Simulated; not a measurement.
# Short-range order in K₈Ca₂Mg₂Fe₂Si₁₀O₃₁ glass

A K₈Ca₂Mg₂Fe₂Si₁₀O₃₁ glass at 2.80 g/cm³. 110 atoms were melted at 4000 K with the pair potential of Pedone and co-workers (2006) and cooled to 300 K at 25 K/ps. After that the atoms were relaxed with PBE in the fixed cell. At this density PBE finds a pressure of 1.8 GPa: the cell would rather grow. g(r) compares the number of pairs at each distance with that of a uniform spread of atoms, here smoothed by 0.09 Å. Other pairs aren't drawn.

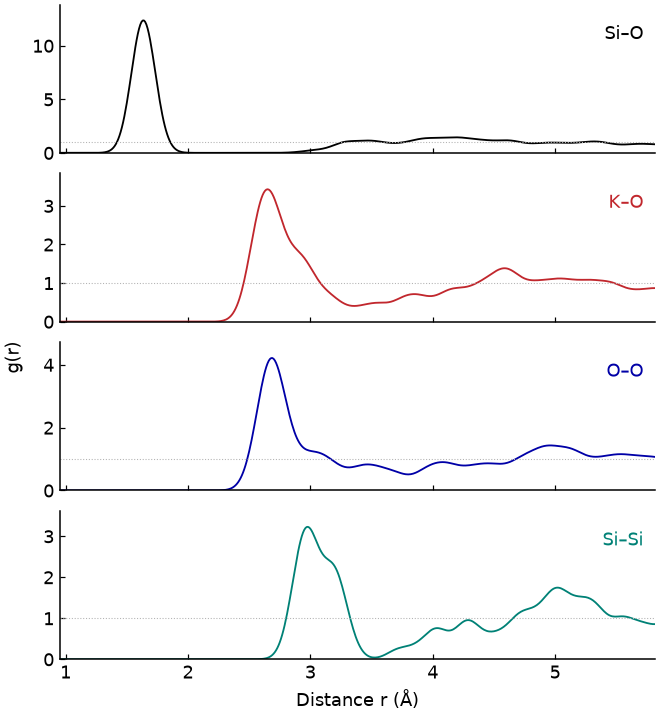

The Si–O bonds average 1.65 Å, with a spread of 0.04 Å, and no Si–O pair lies between 1.77 and 2.94 Å, so neighbours can be counted without a choice of cutoff: every Si atom has four. The first O–O peak is at 2.69 Å, 1.63 times the bond length; in a regular tetrahedron the edge is 1.63 times the distance from the centre to a corner. g(r) of K–O peaks at 2.7 Å. Counted to 3.4 Å, a K atom has 6.2 O neighbours on average, and 0.1 Å less or more makes that 6.1 or 6.5. Beyond 5.8 Å, half the width of the box, the cell's own copies would show.

Values given without a source come from calculations.

The run (relaxation of atoms, PBE, spin-polarised, K8Ca2Mg2Fe2Si10O31, 110 atoms, k-mesh 1×1×1, cutoff 420 eV) took 17 min on 4 threads of Arm Neoverse V2, shared host.
